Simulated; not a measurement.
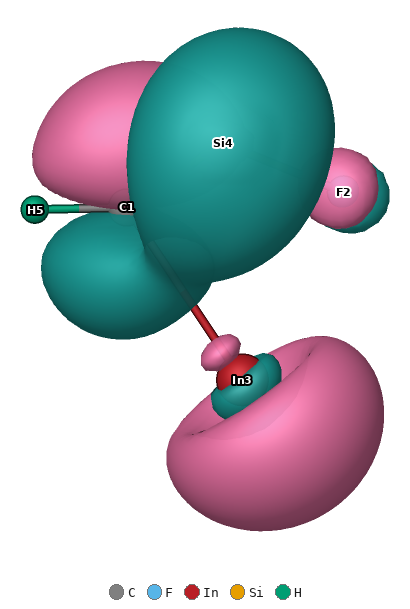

*CH2FInSi. The HOMO at ±0.1 Å⁻³ᐟ² (teal and pink are the two phases), seen at a tilt.*

Geometry: PBE0-D3(BJ)/def2-SVP; core potentials replace the inner electrons of In.

Theory: isolated molecule in a Gaussian basis; Kohn-Sham density functional theory, functional PBE0.

```xyz
6

C    -2.0933   -0.5686   -1.3929
F    -4.5432   -1.0509   -2.0397
In   -3.6612    1.3016   -1.5092
Si   -3.3850   -1.7540   -0.9629
H    -1.1631   -0.5316   -0.8073
H    -1.9057   -0.3185   -2.4560
```

> Where does this orbital lie, and at what energy?

Its weight (Hirshfeld) is mainly on Si4 (about 35 %), In3 (about 30 %) and C1 (about 30 %). Its energy is −5.82 eV.

The run behind this (6 atoms in its input) took 3.9 s of wall time on 2 threads of Intel Xeon 6975P-C (Granite Rapids). The host was shared, so the time is rough. The program was a development build.
